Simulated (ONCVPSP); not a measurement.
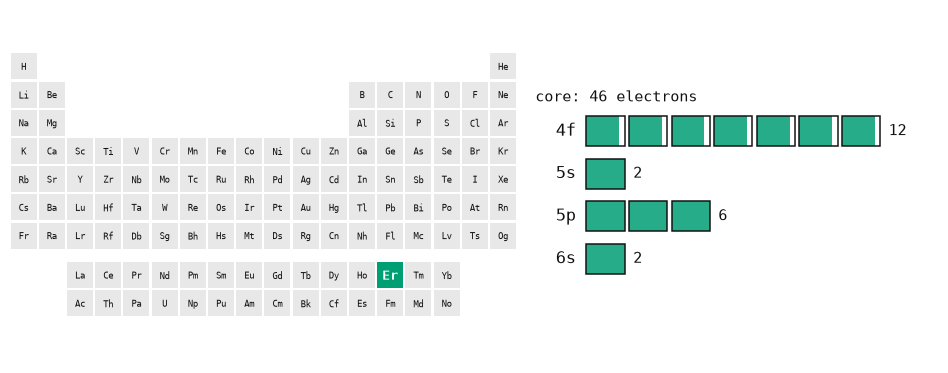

Figure 1. Left, the place of erbium in the periodic table; right, the valence shells of the reference configuration: a box for each of the 2l + 1 orbitals, shaded by the share of the shell that is filled, with the electron count at the right.

**Er: pseudopotential generation**

Erbium (Er, Z = 68), core [Kr] 4d10, reference valence 4f12 5s2 5p6 6s2, valence charge 22. Computed at this level: ONCV potential, PBEsol, scalar-relativistic, made with ONCVPSP 4.0.1.

## Input file
```
# ATOM AND REFERENCE CONFIGURATION
# atsym  z   nc   nv     iexc    psfile
  Er 68.00    9    4  -116133      upf
#
#   n    l    f
    1    0    2.00
    2    0    2.00
    2    1    6.00
    3    0    2.00
    3    1    6.00
    3    2   10.00
    4    0    2.00
    4    1    6.00
    4    2   10.00
    4    3   12.00
    5    0    2.00
    5    1    6.00
    6    0    2.00
#
# PSEUDOPOTENTIAL AND OPTIMIZATION
# lmax
    3
#
#   l,   rc,      ep,       ncon, nbas, qcut
    0    2.05    0.00    5    8    7.00
    1    2.30    0.00    3    6    5.90
    2    2.45    0.32    4    7    3.40
    3    0.80    0.00    4    8   20.00
#
# LOCAL POTENTIAL
# lloc, lpopt,  rc(5),   dvloc0
    4    5    0.75    1.00
#
# VANDERBILT-KLEINMAN-BYLANDER PROJECTORs
# l, nproj, debl
    0    2    3.90
    1    2    2.10
    2    2    1.80
    3    2    2.70
#
# MODEL CORE CHARGE
# icmod, fcfact, rcfact
    3    2.00    1.20
#
# LOG DERIVATIVE ANALYSIS
# epsh1, epsh2, depsh
   -3.00    5.00    0.02
#
# OUTPUT GRID
# rlmax, drl
    6.00    0.01
#
# TEST CONFIGURATIONS
# ncnf
    4
# nvcnf
#   n    l    f
    4
    4    3   12.00
    5    0    2.00
    5    1    6.00
    6    0    1.00
#
    4
    4    3   12.00
    5    0    2.00
    5    1    6.00
    6    0    0.00
#
    4
    4    3   11.00
    5    0    2.00
    5    1    6.00
    6    0    0.00
#
    4
    4    3   12.00
    5    0    1.00
    5    1    6.00
    6    0    2.00
#
```

Hardware: 1 CPU thread, shared host.

Launched with:
```bash
oncvpsp.x < Er.dat > Er.out
```

## Log (extracts)
```
ONCVPSP  (Optimized Norm-Conservinng Vanderbilt PSeudopotential)
scalar-relativistic version 4.0.1

#   n    l    f        energy (Ha)
    1    0    2.00    -2.1077339E+03
    2    0    2.00    -3.5410085E+02
    2    1    6.00    -3.1320662E+02
    3    0    2.00    -7.9331750E+01
    3    1    6.00    -6.6894734E+01
    3    2   10.00    -5.1327205E+01
    4    0    2.00    -1.5638003E+01
    4    1    6.00    -1.1547782E+01
    4    2   10.00    -6.0719083E+00
    4    3   12.00    -1.1695033E-01
    5    0    2.00    -1.9075034E+00
    5    1    6.00    -9.7080333E-01
    6    0    2.00    -1.4145379E-01

Reference configufation results
  iterations    40
  all-electron total energy (Ha)   -1.30821811D+04

Begin loop to  construct optimized pseudo wave functions
and semi-local pseudopoentials for all angular momenta

Calculating optimized projector #   1

 for l=   0

    Fraction of norm inside rc  0.953116
    Optimizing pswf for qcut=   7.01 a_B^-1,  ecut=  24.55 Ha
    Residual kinetic energy error=  2.45D-06 Ha

    Energy error per electron        Cutoff
         Ha          eV             Ha
         0.01000     0.27211       13.44
         0.00100     0.02721       17.47
         0.00010     0.00272       20.46
         0.00001     0.00027       23.05

Calculating optimized projector #   2

 for l=   0

    Fraction of norm inside rc  0.051638
    Optimizing pswf for qcut=   7.01 a_B^-1,  ecut=  24.55 Ha
    Residual kinetic energy error=  8.15D-07 Ha

    Energy error per electron        Cutoff
         Ha          eV             Ha
         0.01000     0.27211        9.29
         0.00100     0.02721       14.80
         0.00010     0.00272       18.67
         0.00001     0.00027       21.81

   Wellstate for l =  1  n =  7
     eigenvalue =   1.1292
     asymptotic potential =   1.6292
     half-point radius =  4.6245

Calculating optimized projector #   1

 for l=   1

    Fraction of norm inside rc  0.920003
    Optimizing pswf for qcut=   5.91 a_B^-1,  ecut=  17.46 Ha
    Residual kinetic energy error=  1.89D-07 Ha

    Energy error per electron        Cutoff
         Ha          eV             Ha
         0.01000     0.27211        6.41
         0.00100     0.02721        8.37
         0.00010     0.00272       10.20
         0.00001     0.00027       11.48

Calculating optimized projector #   2

 for l=   1

    Fraction of norm inside rc  0.151770
    Optimizing pswf for qcut=   5.91 a_B^-1,  ecut=  17.46 Ha
    Residual kinetic energy error=  9.76D-07 Ha

    Energy error per electron        Cutoff
         Ha          eV             Ha
         0.01000     0.27211        5.92
         0.00100     0.02721        7.85
         0.00010     0.00272        9.67
         0.00001     0.00027       14.79

WARNING wellstate: moderately localized bound state found for n= 5 l=  2
WARNING scattering state with energy  0.05000000
WARNING will be used for the first projector

   Wellstate for l =  2  n =  6
     eigenvalue =   0.0500
     asymptotic potential =   0.5500
     half-point radius = 28.9351

   Wellstate for l =  2  n =  7
     eigenvalue =   1.8500
     asymptotic potential =   2.3500
     half-point radius =  4.4302

Calculating optimized projector #   1

 for l=   2

    Fraction of norm inside rc  0.067331
    Optimizing pswf for qcut=   3.40 a_B^-1,  ecut=   5.77 Ha
    Residual kinetic energy error=  1.48D-03 Ha

    Energy error per electron        Cutoff
         Ha          eV             Ha
         0.01000     0.27211        3.71
         0.00100     0.02721        6.24
         0.00010     0.00272       22.26
         0.00001     0.00027       28.55

Calculating optimized projector #   2

 for l=   2

    Fraction of norm inside rc  0.175590
    Optimizing pswf for qcut=   3.40 a_B^-1,  ecut=   5.77 Ha
    Residual kinetic energy error=  5.19D-02 Ha

    Energy error per electron        Cutoff
         Ha          eV             Ha
         0.01000     0.27211        7.57
         0.00100     0.02721       14.26
         0.00010     0.00272       26.11
         0.00001     0.00027       31.71

   Wellstate for l =  3  n =  5
     eigenvalue =   2.5830
     asymptotic potential =   3.0830
     half-point radius =  2.0056

Calculating optimized projector #   1

 for l=   3

    Fraction of norm inside rc  0.599666
    Optimizing pswf for qcut=  20.01 a_B^-1,  ecut= 200.29 Ha
    Residual kinetic energy error=  1.77D-04 Ha

    Energy error per electron        Cutoff
         Ha          eV             Ha
         0.01000     0.27211      157.98
         0.00100     0.02721      179.78
         0.00010     0.00272      371.43

Calculating optimized projector #   2

 for l=   3

    Fraction of norm inside rc  0.102007
    Optimizing pswf for qcut=  20.01 a_B^-1,  ecut= 200.29 Ha
    Residual kinetic energy error=  4.90D-05 Ha

    Energy error per electron        Cutoff
         Ha          eV             Ha
         0.01000     0.27211      150.44
         0.00100     0.02721      175.56
         0.00010     0.00272      194.83
         0.00001     0.00027      259.53

Construct Vanderbilt / Kleinmman-Bylander projectors

B matrix Hermiticity error, ll=   0
   1   2    1.4958E-04

  Orthonormal projector coefficients  2.1184E+01  1.3762E+00

B matrix Hermiticity error, ll=   1
   1   2   -2.1013E-04

  Orthonormal projector coefficients  1.5060E+01  7.4861E-01

B matrix Hermiticity error, ll=   2
   1   2    4.0290E-05

  Orthonormal projector coefficients  7.8099E+00 -2.9843E+00

B matrix Hermiticity error, ll=   3
   1   2    9.4549E-04

  Orthonormal projector coefficients -3.2955E+01 -9.4348E+00

Model core correction analysis
  based on d2Exc/dn_idn_j

d2excae - all-electron derivatives

   -1.931134D-02   -1.201715D-02   -9.067032D-03   -1.244574D-03
   -1.201695D-02   -2.527113D-02   -2.200645D-02   -1.352269D-03
   -9.066857D-03   -2.200641D-02   -2.265521D-02   -2.817026D-03
   -1.244321D-03   -1.352067D-03   -2.816460D-03   -2.824356D-02

d2excps - pseudofunction derivatives with no core correction

   -3.965011D-02   -1.675871D-02   -1.251232D-02   -1.590591D-03
   -1.675859D-02   -2.653589D-02   -2.270441D-02   -1.434517D-03
   -1.251224D-02   -2.270447D-02   -2.234577D-02   -2.915343D-03
   -1.590349D-03   -1.434319D-03   -2.914778D-03   -2.825048D-02

rms 2nd derivative error    5.507460E-03

rmatch, rhocmatch    0.7920   22.9001

Teter function model core charge with specified parameters

d2excps - pseudofunction derivatives with core correction

   -3.442078D-02   -1.561784D-02   -1.180269D-02   -1.501273D-03
   -1.561766D-02   -2.598231D-02   -2.236966D-02   -1.388930D-03
   -1.180257D-02   -2.236970D-02   -2.214988D-02   -2.886336D-03
   -1.501026D-03   -1.388729D-03   -2.885770D-03   -2.824705D-02

rms 2nd derivative error    4.110675E-03

Pseudoatom total energy -192.662889

Diagnostic tests using Vanderbilt-Kleinman-Bylander pseudopotentials
  1 or more projectors used as specified by nproj input data

   l    rcore       rmatch      e in        delta e   norm test  slope test

   0   2.0503532   2.1126064  -1.9075034   0.0000019   1.0001526   1.0001453
   0   2.0503532   2.1126064  -0.1414538   0.0000015   1.0000261   1.0000206

   1   2.3109380   2.3811031  -0.9708033   0.0000005   1.0001320   1.0001339
   1   2.3109380   2.3811031   1.1291967   0.0000365   1.0001284   1.0001284

   2   2.4533985   2.5278890   0.0500000  -0.0000002   1.0000400   1.0000400
   2   2.4533985   2.5278890   1.8500000   0.0000251   1.0001112   1.0001112

   3   0.8015778   0.8259155  -0.1169503   0.0001577   1.0003940   1.0002402
   3   0.8015778   0.8259155   2.5830497  -0.0000699   1.0008627   1.0008627

 Testing for bound ghosts
   n   l    E NL Schr. Eq   E Basis Diag.   E Cutoff

       0                      -18.302017     62.92  WARNING - GHOST(-)
   1   0       -1.907502       -1.907476     62.92
   2   0       -0.141452       -0.100082     62.92

       1                       -2.748114     29.23  WARNING - GHOST(-)
   2   1       -0.970803       -0.970582     29.23

   3   2       -0.034200       -0.022850     42.84

   4   3       -0.116793       -0.083339    604.24

 Testing for highly-localized positive-energy ghosts
       l    <radius>/rc     E Basis Diag.   E Cutoff

       2        0.237679        0.855823     42.84  WARNING - GHOST(+)

Test configuration 0

   n   l     f        eae           eps        diff
   1   0  2.0000-2107.73394696
   2   0  2.0000 -354.10084946
   2   1  6.0000 -313.20662020
   3   0  2.0000  -79.33174978
   3   1  6.0000  -66.89473429
   3   2 10.0000  -51.32720546
   4   0  2.0000  -15.63800335
   4   1  6.0000  -11.54778216
   4   2 10.0000   -6.07190825
   4   3 12.0000   -0.11695033   -0.11679259    1.58D-04
   5   0  2.0000   -1.90750342   -1.90750150    1.92D-06
   5   1  6.0000   -0.97080333   -0.97080279    5.37D-07
   6   0  2.0000   -0.14145379   -0.14145227    1.52D-06

    Total energies and differences
      AE_ref= -1.30821811D+04  AE_tst= -1.30821811D+04  dif=  0.00D+00
      PS_ref= -1.92662889D+02  PS_tst= -1.92662889D+02  dif=  2.84D-13
      PSP excitation error= -2.84D-13

Test configuration 1

   n   l     f        eae           eps        diff
   1   0  2.0000-2107.97699561
   2   0  2.0000 -354.34289354
   2   1  6.0000 -313.44880230
   3   0  2.0000  -79.57244906
   3   1  6.0000  -67.13546048
   3   2 10.0000  -51.56805738
   4   0  2.0000  -15.87924325
   4   1  6.0000  -11.78923179
   4   2 10.0000   -6.31365178
   4   3 12.0000   -0.35925249   -0.35902264    2.30D-04
   5   0  2.0000   -2.15261059   -2.15268841   -7.78D-05
   5   1  6.0000   -1.21536704   -1.21537264   -5.60D-06
   6   0  1.0000   -0.33244698   -0.33245142   -4.44D-06

    Total energies and differences
      AE_ref= -1.30821811D+04  AE_tst= -1.30819452D+04  dif=  2.36D-01
      PS_ref= -1.92662889D+02  PS_tst= -1.92427666D+02  dif=  2.35D-01
      PSP excitation error=  7.41D-04

Test configuration 2

   n   l     f        eae           eps        diff
   1   0  2.0000-2108.26160634
   2   0  2.0000 -354.62558528
   2   1  6.0000 -313.73169591
   3   0  2.0000  -79.85295412
   3   1  6.0000  -67.41600435
   3   2 10.0000  -51.84879887
   4   0  2.0000  -16.16059110
   4   1  6.0000  -12.07089670
   4   2 10.0000   -6.59574895
   4   3 12.0000   -0.64183323   -0.64145487    3.78D-04
   5   0  2.0000   -2.43894590   -2.43913142   -1.86D-04
   5   1  6.0000   -1.49958754   -1.49959738   -9.85D-06

    Total energies and differences
      AE_ref= -1.30821811D+04  AE_tst= -1.30815099D+04  dif=  6.71D-01
      PS_ref= -1.92662889D+02  PS_tst= -1.91992407D+02  dif=  6.70D-01
      PSP excitation error=  7.33D-04

Test configuration 3

psatom: WARNING lschvkbb convergence error n,l,iter=   4   3   3
ea(ii),et,emin,emax -1.167926E-01 -1.284718E-01 -1.284718E-01 -1.284718E-01
run_config: WARNING for fully non-local PS atom, stg. 1
 WARNING no output for configuration 4

Test configuration 4

   n   l     f        eae           eps        diff
   1   0  2.0000-2108.23126018
   2   0  2.0000 -354.58067405
   2   1  6.0000 -313.68821581
   3   0  2.0000  -79.79326931
   3   1  6.0000  -67.35659688
   3   2 10.0000  -51.79059381
   4   0  2.0000  -16.10787064
   4   1  6.0000  -12.02005523
   4   2 10.0000   -6.54659205
   4   3 12.0000   -0.58463269   -0.58242775    2.20D-03
   5   0  1.0000   -2.36615485   -2.36725758   -1.10D-03
   5   1  6.0000   -1.40477592   -1.40704490   -2.27D-03
   6   0  2.0000   -0.39457445   -0.39462559   -5.11D-05

    Total energies and differences
      AE_ref= -1.30821811D+04  AE_tst= -1.30800512D+04  dif=  2.13D+00
      PS_ref= -1.92662889D+02  PS_tst= -1.90531703D+02  dif=  2.13D+00
      PSP excitation error= -1.25D-03
```

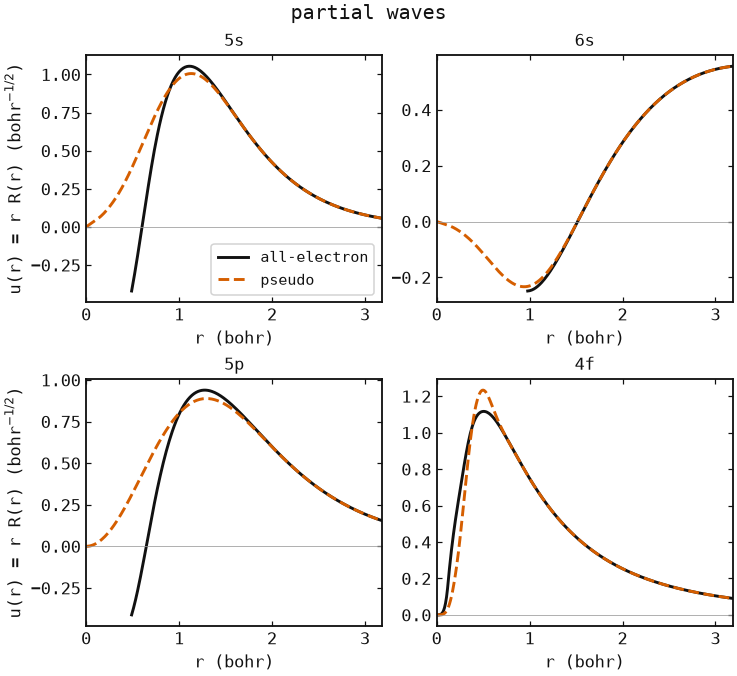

Figure 2. Pseudo-waves (dashed) against the all-electron radial functions (solid). The innermost oscillations of some all-electron curves aren't drawn. Reference configuration 4f12 5s2 5p6 6s2.

- Matching radii: 5s at 2.05 bohr; 6s at 2.05 bohr; 5p at 2.30 bohr; 4f at 0.80 bohr. The curves merge smoothly, so the plot gives these only roughly.
- Nodes of the pseudo-waves: 5s has no node; 6s has a node at about 1.5 bohr; 5p has no node; 4f has no node. A node in 6s is expected, since a lower shell of the same l is also in the valence and the two must stay orthogonal. The potential isn't sound: its ghost test gives GHOST(-) flagged for s at -498.0 eV, p at -74.8 eV; GHOST(+) flagged for d at 23.3 eV.

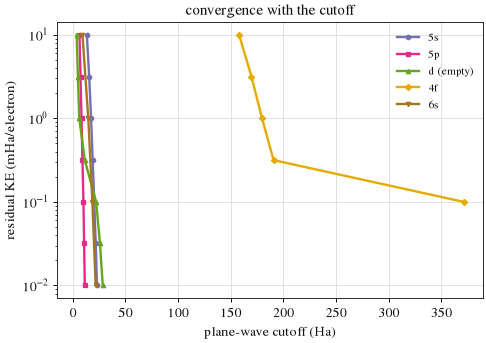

Figure 3. Residual kinetic energy of the pseudo-waves (the first of each channel, and further valence shells) beyond the plane-wave cutoff, as the generator prints it.

- Hardest wave at 1 mHa per electron: 4f, with rc = 0.80 bohr and qcut = 20 1/bohr. The optimisation minimises, but can't always remove, the kinetic energy above qcut²/2 = 200.0 Ha, and a larger rc would as a rule soften the wave at some cost in transferability.
- Cutoffs for 1 mHa per electron: 4f: 180 Ha; 5s: 17 Ha; 6s: 15 Ha; 5p: 8.4 Ha; d (empty): 6.2 Ha.
- Cutoffs for the occupied states: 180 Ha for 1 mHa and 371 Ha for 0.1 mHa per electron. The first is set by 4f.

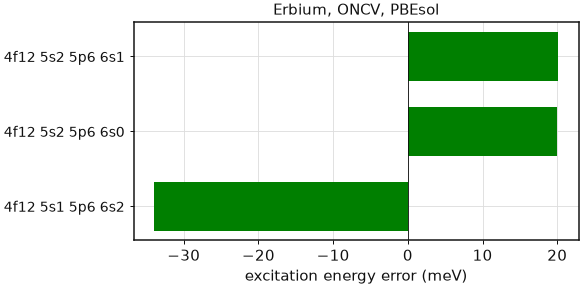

Figure 4. Errors, all-electron minus pseudo, of the energies of valence configurations relative to the unpolarised reference 4f12 5s2 5p6 6s2. Not all tests gave a result: 1 of 4 tests not solved.

- Worst configuration: 4f12 5s1 5p6 6s2 (charge +1): the error is -34 meV on an all-electron energy of +57.96 eV relative to the reference, or 0.059 %.
- Errors in meV: 4f12 5s2 5p6 6s1: +20; 4f12 5s2 5p6 6s0: +20; 4f12 5s1 5p6 6s2: -34.

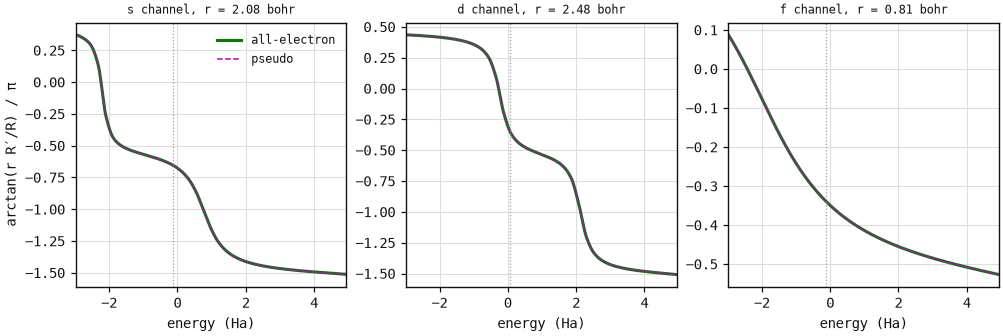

Figure 5. Unwrapped phase arctan(r R′/R) in units of π against energy, all-electron (solid) and pseudo (dashed); the pseudo phase is matched to the all-electron one at the reference energy. Here R(r) is the radial function. The dotted line marks the reference energy of the channel. Not drawn: p: not judged, the stored energies step over a narrow level.

- Range over which the phases agree within 0.05 rad: s: over the whole range drawn; d: over the whole range drawn; f: over the whole range drawn.
- Poles, where the radial function vanishes at the test radius: s: all-electron at -1.6 and 4.3 Ha, pseudo at -1.6 and 4.3 Ha; d: all-electron at 0.7 and 4.6 Ha, pseudo at 0.7 and 4.7 Ha; f: all-electron at 3.6 Ha, pseudo at 3.6 Ha.

## Key numbers

- outcome: generated, with a ghost state
- cutoffs needed: 180 Ha and 371 Ha (the cutoffs at which the residual kinetic energy of the hardest occupied pseudo-wave falls to 1 and 0.1 mHa per electron)
- ghost test: GHOST(-) flagged for s at -498.0 eV, p at -74.8 eV; GHOST(+) flagged for d at 23.3 eV
- configuration tests: 1 of 4 tests not solved
- rms error of d²Exc/dni dnj: 5.51 mHa without and 4.11 mHa with the model core
- largest excitation error among the tests solved: -34 meV (all-electron minus pseudo) for 4f12 5s1 5p6 6s2
- range over which the phases arctan(r R′/R) at the test radius agree within 0.05 rad (a looser test near the poles than one of phase shifts): s: over the whole range computed; d: over the whole range computed; f: over the whole range computed; p: not judged, the stored energies step over a narrow level
- wall time: 8.7 s

## Notes

The potential has a bound ghost state, so it can't be used as it stands. Warnings of the program, in the generation or the tests: wellstate: moderately localized bound state found for n= 5 l= 2; psatom: WARNING lschvkbb convergence error n,l,iter= 4 3 3.
